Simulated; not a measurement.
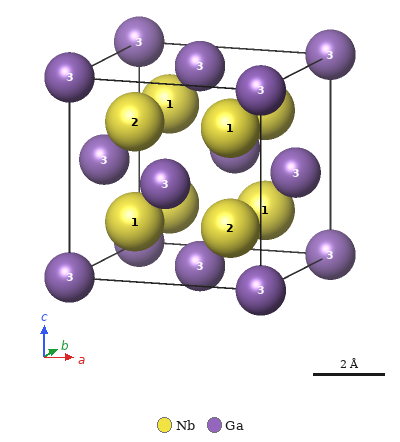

Fig. 1: The structure (spheres-only view of the cell 4 times as large as that of the calculation, set on its symmetry axes, seen slightly off an axis; atoms are numbered from 1 in the order of the input).

# Single-point calculation, with input and output: Nb$_{2}$Ga

Nb$_{2}$Ga (Fm-3m, 3 atoms in the cell), computed with DFT PBE, scalar-relativistic, plane waves, PAW, no spin polarisation.

The structure was made by swapping elements on the sites of another compound; it need not be a known phase. It belongs to a series of runs on one base structure; here: fluorite type (Fm-3m, No. 225). Figures and captions count atoms from 1; the log counts them from 0 in places.

Output:
```
Engine: dft, aarch64-unknown-linux-gnu
Pseudopotentials: kind: paw
Pseudopotential: Nb, paw, valence charge 13, recommended cutoff 420 eV (normal), Nb.paw
Pseudopotential: Ga, paw, valence charge 13, recommended cutoff 420 eV (normal), Ga.paw
Functional definition: PBE
  parameter kappa = 0.804
  parameter beta = 0.06672455060314922
  exchange = pbe_x(kappa = kappa, mu = beta*pi^2/3)
  correlation = pbe_c(beta = beta)
Crystal: 3 atoms, lattice volume = 48.261 Å³
Basis set: ecut = 420 eV, 941 PW (Γ), exchange–correlation on 60×60×60 points (8 copies of the dense FFT grid, shifted against one another)
Bands: 24, of which v1, the nominal top of the filled ones, is band 20 counted from 1 (19 counted from 0)
Symmetry: 48 space group operations
Space group: Fm-3m (ITA 225), of the structure as read, at distance tolerance 3.6e-5 Å
k-points: 16 of 216
Non-local potential: Nb, projectors of the file, l = 0: 3, l = 1: 2, l = 2: 2, l = 3: 1
Non-local potential: Ga, projectors of the file, l = 0: 2, l = 1: 2, l = 2: 3, l = 3: 1
PAW form: soft (Blöchl's): semilocal exchange-correlation on the pseudo side does not see the compensation charge
PAW one-centre angular grid: Nb, 590 points (default); XC on 64 Gauss nodes
PAW one-centre angular grid: Ga, 590 points (default); XC on 64 Gauss nodes
Initial density: superposition of atomic densities (neutral atoms: chi_scale 0, normalization atom), corrected by the library's trained network
Initial wavefunctions: pseudopotential atomic-orbital guess
Functional: x = pbe(κ = 0.804, μ = 0.2195149727645171), c = pbe(β = 0.06672455060314922)
SCF iter   1: F=—  HF=-12885.730631 eV  |F-HF|=—  |Δ(HF+E_count)|=         —  Δρ=4.19e-3  dr2=2.97e-3  ethr=1.77e-3  ⟨swp⟩=5.2  Hψ=1685  notcnv=0
preconditioner: auto → Kerker (q_TF=auto, 2.633 Å⁻¹)  [metal: Δε(μ)=0.085 eV  Ē_g=17.632 eV  σ=0.100 eV  W_gap=0.40  n_scr=14 (ndim 8)  ℏωp=31.6 eV  f_vac=0.000  D(μ)=2.45/eV (n_scr^D=14)]
SCF iter   2: F=—  HF=-12885.730147 eV  |F-HF|=—  |Δ(HF+E_count)|=   4.84e-4  Δρ=2.04e-3  dr2=8.30e-4  ethr=7.62e-6  ⟨swp⟩=2.0  Hψ=598  notcnv=0
SCF iter   3: F=—  HF=-12885.730029 eV  |F-HF|=—  |Δ(HF+E_count)|=   1.18e-4  Δρ=7.56e-4  dr2=1.27e-4  ethr=2.13e-6  ⟨swp⟩=2.0  Hψ=532  notcnv=0
SCF iter   4: F=—  HF=-12885.729915 eV  |F-HF|=—  |Δ(HF+E_count)|=   1.14e-4  Δρ=1.72e-4  dr2=1.06e-5  ethr=3.26e-7  ⟨swp⟩=2.0  Hψ=515  notcnv=0
SCF iter   5: F=—  HF=-12885.729925 eV  |F-HF|=—  |Δ(HF+E_count)|=   9.89e-6  Δρ=2.97e-5  dr2=4.11e-7  ethr=2.72e-8  ⟨swp⟩=2.0  Hψ=551  notcnv=0
SCF iter   6: F=-12885.729925 eV  HF=-12885.729925 eV  |F-HF|=7.84e-9  |Δ(HF+E_count)|=   3.31e-8  Δρ=5.49e-6  dr2=1.53e-8  ethr=2.56e-10  ⟨swp⟩=5.5  Hψ=1393  notcnv=0
SCF 1 converged in 6 iterations: F = -12885.729925 eV  dr2 = 1.53e-8
  greatest PAW one-centre occupation: 0.998 electrons in one spin orbital (limit 2), on the Nb atom at site 1 (counted from 0), in its partial waves of l = 0
```

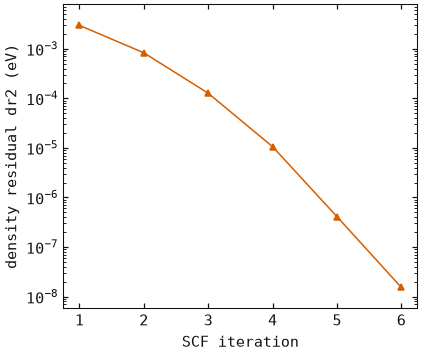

Fig. 2: Convergence of the self-consistent field: density residual dr2 against the SCF iteration. The residual falls at every step.

```
SCF converged after 6 iterations
Free energy (F): -12885.729925 eV
Harris-Foulkes:  -12885.729925 eV  (|F-HF|=7.84e-9)
Internal energy: -12885.717846 eV  (E = F + TS)
E sigma→0 (E₀):  -12885.723886 eV
Entropy (-TS):   -0.012079 eV (-4.026 meV/atom)
Fermi energy:    17.523148 eV
--- Per-component energies (eV) ---
  E_band       = -89.825003
  E_kinetic    = 921.015779
  E_local      = -3197.970590  (includes V_loc(G=0)·N_el)
  E_nonlocal   = 660.706232
  E_hartree    = 1316.886792
  E_xc         = -427.781529
  E_vxc        = -493.856389  (∫ρ·V_xc dr)
  E_paw        = -8128.571651  (= ΣΔE_a)
  E_vpaw       = -613.489492  (= ΣTr[D̂ρ^β])
  E_aug_tail   = -0.000130  (compensation charges beyond the density's cutoff)
  E_ewald      = -4030.002748
  E_smearing   = -0.012079  (= −TS)
  E_closure    = -0.000000  (closes the sum)
  Σ components = -12885.729925   (vs F -12885.729925, Δ=0.00e0)
--- Forces (eV/Å), atoms counted from 1 ---
  atom   1  Nb    -0.00000000    -0.00000000     0.00000000
  atom   2  Nb    -0.00000000    -0.00000000     0.00000000
  atom   3  Ga    -0.00000000     0.00000000     0.00000000
  max |Σ_I F_I| component: 7.40e-17 eV/Å
--- Stress (GPa, compression-positive) ---
       37.857420       0.000000       0.000000
        0.000000      37.857420       0.000000
        0.000000      -0.000000      37.857420
  P = ⅓ Tr σ = 37.8574 GPa (378.574 kbar)
--- Band table (eV; the first three rows and the last of 16) ---
  k-point 0: bands = ["-37.2362", "-36.9433", "-13.5998", "-13.5998", "-13.5998", "-12.9276", "-12.9276", "-12.9276", "3.0094", "3.0094", "3.0146", "3.0146", "3.0146", "8.3384", "13.3878", "13.3878", "13.3878", "14.7717", "14.7717", "21.1163", "21.1163", "21.1163", "21.3023", "23.2576"]
  k-point 1: bands = ["-37.2160", "-36.9626", "-13.5654", "-13.5595", "-13.5595", "-12.9933", "-12.9780", "-12.9780", "2.9939", "3.0044", "3.0044", "3.0187", "3.0187", "8.7450", "13.3301", "13.6988", "13.6988", "15.0788", "15.0788", "20.1848", "20.5685", "20.5685", "21.7586", "21.7586"]
  k-point 2: bands = ["-37.1615", "-37.0153", "-13.4700", "-13.4463", "-13.4463", "-13.1501", "-13.1112", "-13.1112", "2.9529", "2.9848", "2.9848", "3.0358", "3.0358", "9.6644", "13.4346", "14.5013", "14.5013", "15.9743", "15.9743", "18.6913", "19.2406", "19.2406", "19.6453", "19.6453"]
  k-point 15: bands = ["-37.1106", "-37.0623", "-13.8311", "-13.7499", "-13.5056", "-13.0733", "-12.8262", "-12.7788", "2.9295", "2.9487", "2.9611", "3.0334", "3.0541", "10.4639", "13.5171", "14.9825", "15.0240", "16.0240", "17.1637", "17.2203", "18.7177", "18.7278", "19.4826", "19.5225"]
```

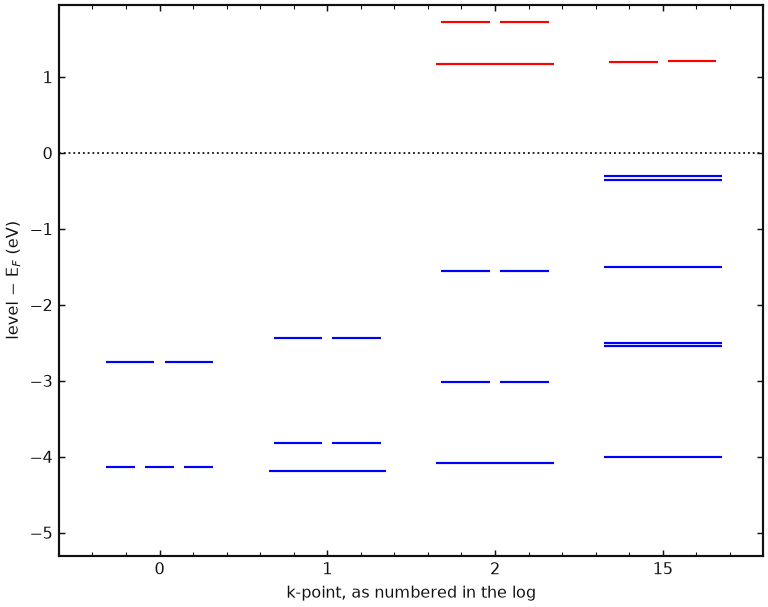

Fig. 3: Kohn–Sham levels near the Fermi level (dotted) at the few k-points that the log prints; levels within 0.02 eV of each other stand side by side. The system is metallic on the full mesh.

The run was set up as follows.

Input file:
```yaml
crystal:
  lattice:
    - [0.0, 2.8897205833, 2.8897205833]
    - [2.8897205833, 0.0, 2.8897205833]
    - [2.8897205833, 2.8897205833, 0.0]
  atoms:
    - { symbol: Nb, position: [0.25, 0.25, 0.25] }
    - { symbol: Nb, position: [0.75, 0.75, 0.75] }
    - { symbol: Ga, position: [0.0, 0.0, 0.0] }
basis:
  ecutwfc: 420
kpoints:
  mp_grid: { grid: [6, 6, 6] }
hamiltonian:
  xc: pbe
scf:
  occupations: { method: gaussian, width: 0.1 }
  lower_state_search: "off"
output:
  forces: true
  stress: true
  eigenvalues: true
```

Run as:
```bash
dft run input.yaml --threads 1 --pin off --max-ram 2560MiB --backend cpu --events-out ev --progress --plain --runs-dir out
```

Summary:

| quantity | value |
| --- | --- |
| outcome | converged |
| space group (tolerance 0.01 Å) | Fm-3m (225) |
| electrons treated | 39 |
| free energy | −12885.7299 eV |
| Fermi energy | 17.523 eV |
| gap on the k-point mesh | none (metallic) |
| pressure | 37.86 GPa |
| largest force (length of the vector) | under 0.001 eV/Å |
| hardware | 1 thread of Arm Neoverse V1, 24 GiB of memory available, shared host |
| wall time | 1.3 s |
| peak memory | 0.3 GiB |

Remarks:

The cell is under a pressure of 38 GPa at this level, so it is not at its equilibrium volume.
